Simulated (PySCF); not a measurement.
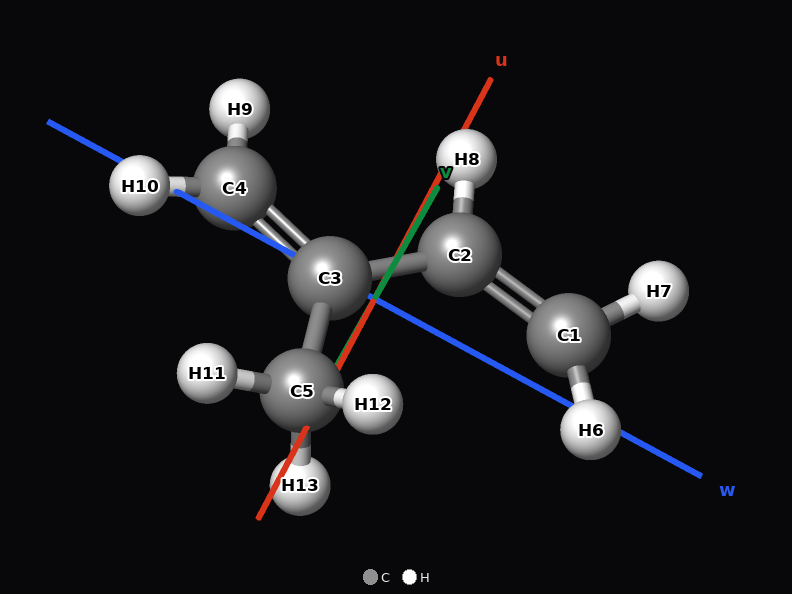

The lines u, v and w are the principal axes of the static dipole polarisability. Geometry: a frame of a GFN2-xTB molecular-dynamics simulation, not a minimum. Computed with PBE0/def2-SVPD (PySCF 2.14.0).

Along which axis is the molecule most polarisable, and along which least?

Most along w (nearly parallel to the C1–C2 bond), least along v.

Give the three principal values.

u 58.9, v 43.0, w 92.1 bohr³; mean 64.7, anisotropy 43.4 bohr³.

Run time: the TDDFT PBE0/def2-SVPD run behind this (13 atoms in its input) took 21 s (wall time) on one thread of Arm Neoverse N1, with a peak memory of 0.73 GiB. The host was shared with other jobs, which can slow a run.
